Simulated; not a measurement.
# Single-point calculation, with input and output: WSe₃

- system: WSe₃ (P6/mmm, 4 atoms in the cell)
- method: DFT PBE, scalar-relativistic, plane waves, PAW, no spin polarisation

The structure was made by a generator, so it may or may not be a known phase. Figures and captions count atoms from 1; the log counts them from 0 in places.

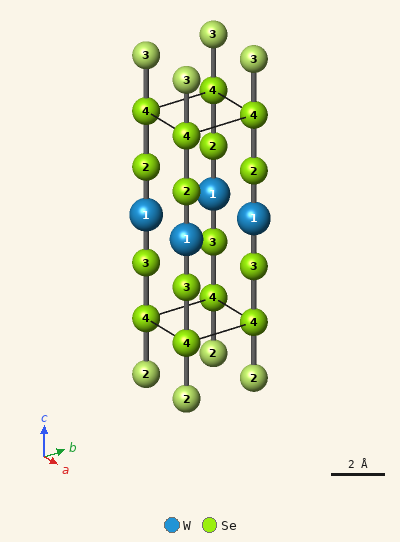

Fig. 1: The input geometry (ball-and-stick view of the cell of the calculation, seen slightly off an axis; neighbours outside the cell are drawn fainter; atoms are numbered from 1 in the order of the input). Near neighbours in the crystal (not all of them lie inside the picture): W has 2 Se at 1.88 Å; Se has 1 Se at 2.19 Å and 1 W at 1.88 Å; Se has 2 Se at 2.19 Å.

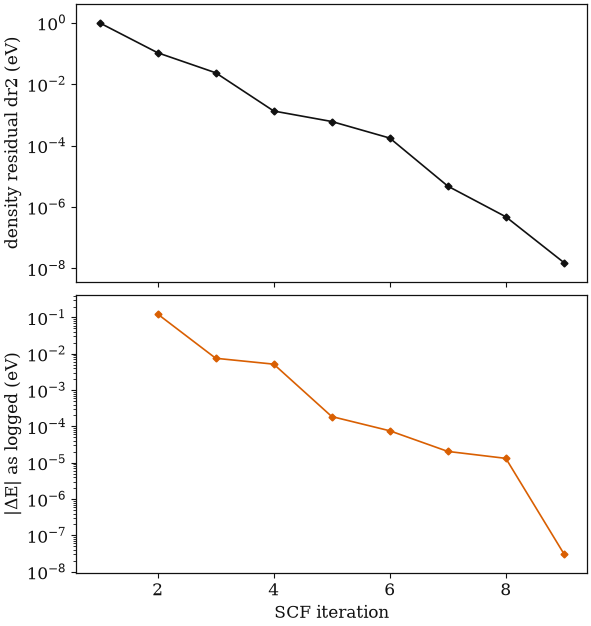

Fig. 2: Convergence of the self-consistent field: density residual dr2 and size of the energy change against the SCF iteration. The residual falls at every step.

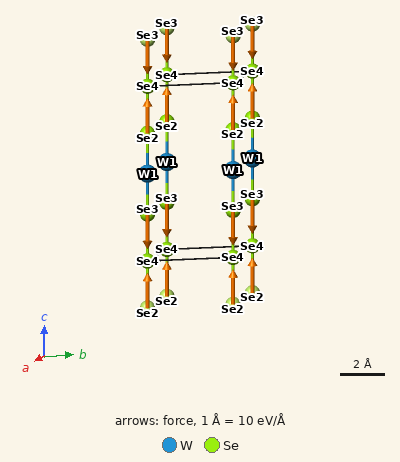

Fig. 3: Forces on the atoms as orange arrows (ball-and-stick view of the cell of the calculation, seen slightly off an axis; neighbours outside the cell are drawn fainter; atoms are numbered from 1 in the order of the input). The largest act on Se2, Se3 (16.45 eV/Å). The geometry is not a stationary point of this energy.

The input that produced these results follows, with the program's output.

The input:
```yaml
crystal:
  lattice:
    - [4.14424088, 0.0, 0.0]
    - [-2.07212044, 3.58901788, 0.0]
    - [0.0, 0.0, 8.13910416]
  atoms:
    - { symbol: W, position: [0.0, 0.0, 0.5] }
    - { symbol: Se, position: [0.0, 0.0, 0.73088915] }
    - { symbol: Se, position: [0.0, 0.0, 0.26911085] }
    - { symbol: Se, position: [0.0, 0.0, 0.0] }
basis:
  ecutwfc: 420
kpoints:
  mp_grid: { grid: [6, 6, 2] }
hamiltonian:
  xc: pbe
scf:
  occupations: { method: gaussian, width: 0.1 }
  lower_state_search: "off"
output:
  forces: true
  stress: true
  eigenvalues: true
```

Launch command:
```bash
dft run input.yaml --threads 1 --pin off --max-ram 2560MiB --backend cpu --events-out ev --progress --plain --runs-dir out
```

The program's output:
```
Engine: dft, aarch64-unknown-linux-gnu
Pseudopotentials: kind: paw
Pseudopotential: W, paw, valence charge 14, recommended cutoff 420 eV (normal), W.paw
Pseudopotential: Se, paw, valence charge 16, recommended cutoff 420 eV (normal), Se.paw
Functional definition: PBE
  parameter kappa = 0.804
  parameter beta = 0.06672455060314922
  exchange = pbe_x(kappa = kappa, mu = beta*pi^2/3)
  correlation = pbe_c(beta = beta)
Crystal: 4 atoms, lattice volume = 121.059 Å³
Basis set: ecut = 420 eV, 2343 PW (Γ), exchange–correlation on 60×60×120 points (8 copies of the dense FFT grid, shifted against one another)
Bands: 38, of which v1, the nominal top of the filled ones, is band 31 counted from 1 (30 counted from 0)
Symmetry: 24 space group operations
Space group: P6/mmm (ITA 191), of the structure as read, at distance tolerance 4.9e-5 Å
k-points: 14 of 72
Non-local potential: W, projectors of the file, l = 0: 3, l = 1: 2, l = 2: 2, l = 3: 1
Non-local potential: Se, projectors of the file, l = 0: 2, l = 1: 2, l = 2: 3, l = 3: 1
PAW form: soft (Blöchl's): semilocal exchange-correlation on the pseudo side does not see the compensation charge
PAW one-centre angular grid: W, 590 points (default); XC on 64 Gauss nodes
PAW one-centre angular grid: Se, 590 points (default); XC on 64 Gauss nodes
Initial density: superposition of atomic densities (neutral atoms: chi_scale 0, normalization atom), corrected by the library's trained network
Initial wavefunctions: pseudopotential atomic-orbital guess
Functional: x = pbe(κ = 0.804, μ = 0.2195149727645171), c = pbe(β = 0.06672455060314922)
SCF iter   1: F=—  HF=-26778.837317 eV  |F-HF|=—  |Δ(HF+E_count)|=         —  Δρ=1.78e-2  dr2=9.88e-1  ethr=1.77e-3  ⟨swp⟩=5.9  Hψ=2073  notcnv=0
preconditioner: auto → LDOS  [metal: Δε(μ)=0.077 eV  Ē_g=9.112 eV  σ=0.100 eV  W_gap=0.41  n_scr=36 (ndim 8)  ℏωp=16.5 eV  f_vac=0.168  D(μ)=4.48/eV (n_scr^D=36)  β→1.0]
SCF iter   2: F=—  HF=-26778.713089 eV  |F-HF|=—  |Δ(HF+E_count)|=   1.24e-1  Δρ=6.41e-3  dr2=1.05e-1  ethr=1.59e-3  ⟨swp⟩=2.6  Hψ=819  notcnv=0  defer=20
SCF iter   3: F=—  HF=-26778.705570 eV  |F-HF|=—  |Δ(HF+E_count)|=   7.52e-3  Δρ=3.27e-3  dr2=2.34e-2  ethr=1.69e-4  ⟨swp⟩=2.0  Hψ=960  notcnv=0  defer=20
SCF iter   4: F=—  HF=-26778.700395 eV  |F-HF|=—  |Δ(HF+E_count)|=   5.18e-3  Δρ=7.30e-4  dr2=1.33e-3  ethr=3.78e-5  ⟨swp⟩=2.0  Hψ=666  notcnv=0  defer=20
SCF iter   5: F=—  HF=-26778.700208 eV  |F-HF|=—  |Δ(HF+E_count)|=   1.87e-4  Δρ=4.66e-4  dr2=6.06e-4  ethr=2.14e-6  ⟨swp⟩=2.6  Hψ=871  notcnv=0  defer=20
SCF iter   6: F=—  HF=-26778.700132 eV  |F-HF|=—  |Δ(HF+E_count)|=   7.58e-5  Δρ=2.36e-4  dr2=1.75e-4  ethr=9.77e-7  ⟨swp⟩=1.4  Hψ=520  notcnv=0  defer=20
SCF iter   7: F=—  HF=-26778.700112 eV  |F-HF|=—  |Δ(HF+E_count)|=   2.05e-5  Δρ=4.02e-5  dr2=4.77e-6  ethr=2.81e-7  ⟨swp⟩=2.0  Hψ=560  notcnv=0  defer=20
SCF iter   8: F=—  HF=-26778.700099 eV  |F-HF|=—  |Δ(HF+E_count)|=   1.32e-5  Δρ=1.14e-5  dr2=4.78e-7  ethr=7.70e-9  ⟨swp⟩=2.1  Hψ=818  notcnv=0  defer=20
SCF iter   9: F=-26778.700099 eV  HF=-26778.700099 eV  |F-HF|=1.78e-9  |Δ(HF+E_count)|=   3.13e-8  Δρ=3.11e-6  dr2=1.55e-8  ethr=1.61e-10  ⟨swp⟩=9.6  Hψ=2333  notcnv=0
SCF 1 converged in 9 iterations: F = -26778.700099 eV  dr2 = 1.55e-8
  greatest PAW one-centre occupation: 1.000 electrons in one spin orbital (limit 2), on the Se atom at site 2 (counted from 0), in its partial waves of l = 2
SCF converged after 9 iterations
Free energy (F): -26778.700099 eV
Harris-Foulkes:  -26778.700099 eV  (|F-HF|=1.78e-9)
Internal energy: -26778.671520 eV  (E = F + TS)
E sigma→0 (E₀):  -26778.685810 eV
Entropy (-TS):   -0.028578 eV (-7.145 meV/atom)
Fermi energy:    6.917462 eV
--- Per-component energies (eV) ---
  E_band       = -1567.390439
  E_kinetic    = 828.301039
  E_local      = -10461.025527  (includes V_loc(G=0)·N_el)
  E_nonlocal   = -1779.024434
  E_hartree    = 4924.385387
  E_xc         = -583.480076
  E_vxc        = -537.887252  (∫ρ·V_xc dr)
  E_paw        = -14297.128891  (= ΣΔE_a)
  E_vpaw       = 533.471003  (= ΣTr[D̂ρ^β])
  E_aug_tail   = -0.001813  (compensation charges beyond the density's cutoff)
  E_ewald      = -5410.697205
  E_smearing   = -0.028578  (= −TS)
  E_closure    = -0.000000  (closes the sum)
  Σ components = -26778.700099   (vs F -26778.700099, Δ=0.00e0)
--- Forces (eV/Å), atoms counted from 1 ---
  atom   1  W      0.00000000    -0.00000000     0.00000000
  atom   2  Se     0.00000000     0.00000000    16.45283433
  atom   3  Se     0.00000000    -0.00000000   -16.45283433
  atom   4  Se    -0.00000000    -0.00000000     0.00000000
  max |Σ_I F_I| component: 4.31e-27 eV/Å
--- Stress (GPa, compression-positive) ---
       -3.531231       0.000000      -0.000000
        0.000000      -3.531231       0.000000
       -0.000000       0.000000     120.993813
  P = ⅓ Tr σ = 37.9771 GPa (379.771 kbar)
--- Band table (eV; the first three rows and the last of 14) ---
  k-point 0: bands = ["-67.3958", "-42.6951", "-42.5436", "-42.3601", "-42.3601", "-42.3573", "-42.3573", "-42.0685", "-42.0685", "-42.0684", "-42.0684", "-41.2972", "-41.1773", "-41.1773", "-40.8893", "-40.8893", "-33.1755", "-31.4166", "-31.4166", "-9.7647", "-7.3638", "-6.0825", "1.5592", "1.9632", "1.9632", "2.8494", "3.5361", "3.5361", "4.2322", "6.7011", "6.7011", "7.0286", "7.0286", "9.1077", "9.1077", "10.4033", "11.5199", "13.8126"]
  k-point 1: bands = ["-67.3957", "-42.7048", "-42.5324", "-42.3613", "-42.3613", "-42.3562", "-42.3562", "-42.0685", "-42.0685", "-42.0684", "-42.0684", "-41.2988", "-41.1773", "-41.1773", "-40.8893", "-40.8893", "-33.1754", "-31.4166", "-31.4166", "-9.1278", "-8.9312", "-3.8011", "-1.8411", "1.7881", "1.7881", "3.8677", "4.4899", "4.4899", "5.3793", "5.3793", "6.7018", "6.7018", "7.1409", "9.9422", "10.3502", "10.7244", "10.7244", "12.9684"]
  k-point 2: bands = ["-67.3957", "-42.6951", "-42.5436", "-42.3601", "-42.3601", "-42.3573", "-42.3573", "-42.0685", "-42.0684", "-42.0684", "-42.0683", "-41.2972", "-41.1773", "-41.1773", "-40.8893", "-40.8893", "-33.1752", "-31.4192", "-31.4173", "-9.7222", "-7.3160", "-6.0422", "1.5256", "1.8118", "1.9112", "2.7713", "3.0779", "3.4308", "4.6610", "6.4368", "6.7816", "6.8537", "7.0699", "8.6474", "9.0306", "11.2293", "12.3606", "13.9090"]
  k-point 13: bands = ["-67.3956", "-42.7048", "-42.5323", "-42.3613", "-42.3613", "-42.3562", "-42.3562", "-42.0684", "-42.0684", "-42.0683", "-42.0683", "-41.2988", "-41.1774", "-41.1774", "-40.8892", "-40.8892", "-33.1741", "-31.4239", "-31.4239", "-8.9120", "-8.7480", "-3.5253", "-1.7225", "1.0495", "1.0495", "3.1645", "3.1645", "4.3231", "4.3231", "6.7731", "6.9119", "6.9119", "7.6064", "9.9307", "9.9307", "10.8312", "11.4160", "11.4160"]
```

Key numbers:

```csv
quantity,value
outcome,converged
space group (tolerance 0.01 Å),P6/mmm (191)
electrons treated,62
free energy,−26778.7001 eV
Fermi energy,6.917 eV
gap on the k-point mesh,none (metallic)
pressure,37.98 GPa
largest force (length of the vector),16.453 eV/Å
hardware,"1 thread of Arm Neoverse V2, 24 GiB of memory available, shared host"
wall time,3.1 s
peak memory,0.38 GiB
```

Remarks:

Spin–orbit coupling is left out, which matters for W.
